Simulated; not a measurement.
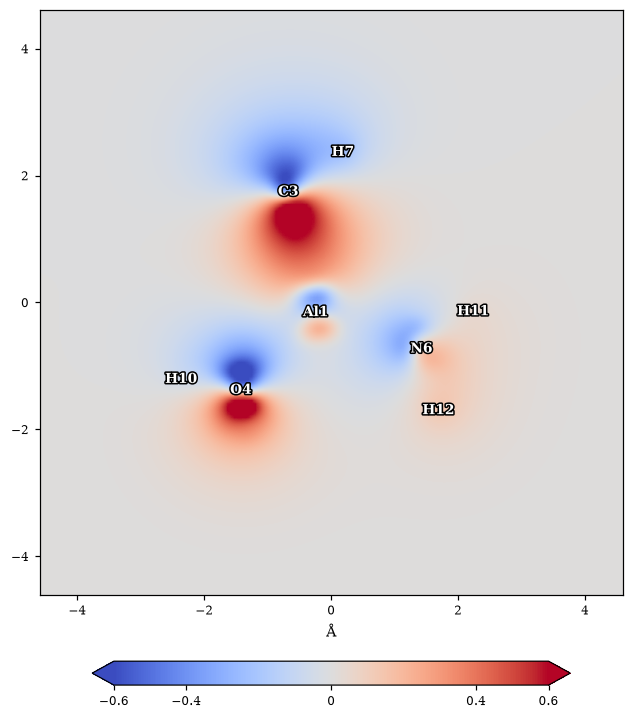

Figure. CH6AlNO···H2. The HOMO−1 on the plane of atoms Al1, N6 and H12 (values in Å⁻³ᐟ²; the overall sign is arbitrary).

The product side of a reaction path; geometry: PBE0-D4/def2-TZVP.

Method: RKS PBE0-D4/def2-TZVPP.

Input

```
crystal:
  periodic: [false, false, false]
  atoms:
    - {symbol: Al, position_ang: [-0.391468, 0.263940, 0.324790]}
    - {symbol: H, position_ang: [1.240169, -2.081969, 0.330009]}
    - {symbol: C, position_ang: [-0.447188, 0.096760, -1.613905]}
    - {symbol: O, position_ang: [-1.488105, -0.521471, 1.364064]}
    - {symbol: H, position_ang: [1.618056, -1.514086, 0.639938]}
    - {symbol: N, position_ang: [0.769564, 1.319302, 1.137882]}
    - {symbol: H, position_ang: [0.475097, 0.457234, -2.077686]}
    - {symbol: H, position_ang: [-1.272792, 0.674801, -2.040699]}
    - {symbol: H, position_ang: [-0.590498, -0.941527, -1.927062]}
    - {symbol: H, position_ang: [-2.173852, -1.109723, 1.056902]}
    - {symbol: H, position_ang: [1.458208, 1.886556, 0.673085]}
    - {symbol: H, position_ang: [0.802810, 1.470384, 2.132683]}
basis:
  gaussian: {orbitals: def2-TZVPP}
hamiltonian: {xc: pbe0, dispersion: d4}
output: {orbitals: {seedname: orbitals}}
```

Run with:

```sh
dft run in.yaml --threads 4 --pin off --events-out ev --progress --plain --max-ram 9574MiB
```

> Describe this orbital and give its energy.

Its weight (Hirshfeld) is mainly on C3 (about 45 %), O4 (about 20 %) and Al1 (about 15 %). Its energy is −8.11 eV.

The PBE0-D4/def2-TZVPP run behind this (12 atoms in its input) took 0.9 s of wall time on 4 threads of AMD EPYC 9R45. The host was shared with other jobs. The program was a development build.
